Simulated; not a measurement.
## Electronic structure of C$_{3}$H$_{2}$Sn (SMILES C=C=[C]=[Sn]) in real space

Input file:

```
crystal:
  periodic: [false, false, false]
  atoms:
    - {symbol: C, position_ang: [1.089003, -0.470577, -0.026421]}
    - {symbol: C, position_ang: [-0.000492, -0.043770, 0.604787]}
    - {symbol: C, position_ang: [-1.049702, 0.367339, 1.212682]}
    - {symbol: Sn, position_ang: [-2.686523, 1.009442, 2.161667]}
    - {symbol: H, position_ang: [2.076198, -0.064552, 0.214681]}
    - {symbol: H, position_ang: [1.026544, -1.238811, -0.803237]}
basis:
  gaussian:
    orbitals: def2-TZVPD
total_charge: 0
hamiltonian:
  xc: pbe0
output: {forces: true, orbitals: {seedname: orbitals}}
```

Launched as:

```sh
dft run input.yaml --threads 1 --pin off --max-ram 2610MiB --events-out events.jsonl --progress --plain --runs-dir runs
```

Geometry: B3LYP-D3(BJ)/def2-SVP; core potentials replace the inner electrons of Sn.

Method: isolated molecule in a Gaussian basis; Kohn-Sham density functional theory, functional PBE0.

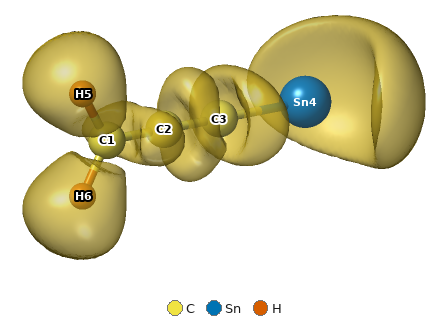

Figure 1. Isosurface of the electron localisation function at 0.75 (yellow), seen at an oblique angle. Core shells and regions of very low density are left out.

**Identify the bonds, lone pairs and shells in this picture.**

The surface consists of two regions between bonded C–C atoms (shared pairs), two regions around hydrogen nuclei, one lobe of the valence shell of C pointing towards Sn (polar bonds) and one lobe on Sn, pointing away from the bonds (lone pairs). Along the contacts the grid gives the following. C–C (1.28 Å): the ELF peaks at about 0.90 between the atoms: a multiple bond. C–Sn (2.00 Å): the ELF peaks at about 0.85 in the valence shell of C, 0.6 Å from its nucleus, and drops to about 0.20 between the two atoms.

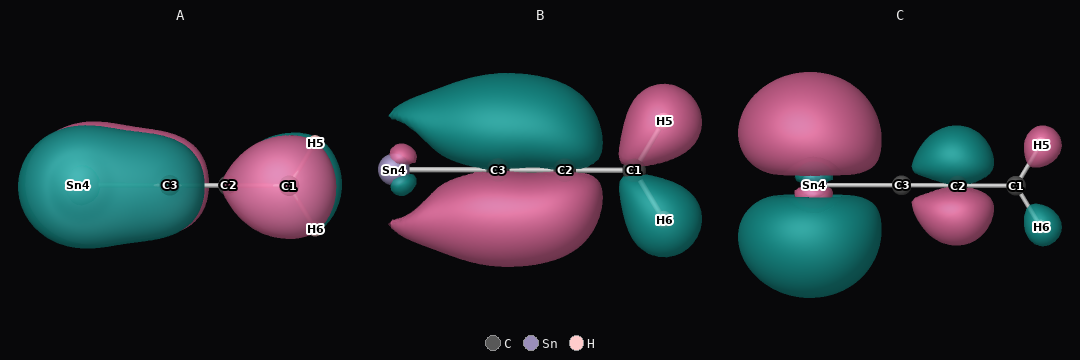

Figure 2. Three frontier orbitals at ±0.08 Å⁻³ᐟ² (teal and pink are the two phases), in no order.

**Which picture is the HOMO−1, the HOMO and the LUMO?**

B is the HOMO−1 (−7.68 eV). It lies mainly on C3 (about 45 %), C2 (about 30 %), Sn4 (about 10 %) and C1 (about 5 %); it is symmetric in the molecular plane (an in-plane orbital: σ, lone-pair or in-plane π type). A is the HOMO (−5.37 eV). Its weight (Hirshfeld) is mainly on Sn4 (about 40 %), C1 (about 25 %), C3 (about 25 %) and C2 (about 10 %); it changes sign across the molecular plane (π type); π-bonding across C1–C2 and C3–Sn4; π-antibonding (a node) across C2–C3. C is the LUMO (−2.96 eV). Its weight (Hirshfeld) is mainly on Sn4 (about 80 %) and C2 (about 10 %); it is symmetric in the molecular plane (an in-plane orbital: σ, lone-pair or in-plane π type).

**What is the HOMO–LUMO gap?**

2.41 eV between the orbital energies.

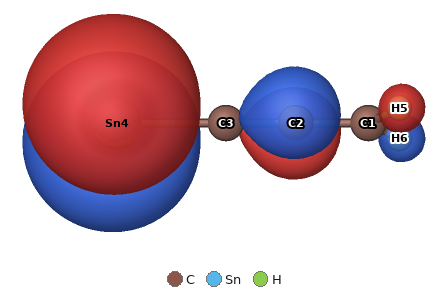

Figure 3. The LUMO at ±0.08 Å⁻³ᐟ² (blue and red are the two phases), seen from one side.

**Where does this orbital lie, and at what energy?**

Its weight (Hirshfeld) is mainly on Sn4 (about 80 %) and C2 (about 10 %); it is symmetric in the molecular plane (an in-plane orbital: σ, lone-pair or in-plane π type). Its energy is −2.96 eV.

Run time: the run behind this (6 atoms in its input) needed 9.9 s of wall time on one thread of Arm Neoverse V1. The host was shared with other jobs. The program was a development build.
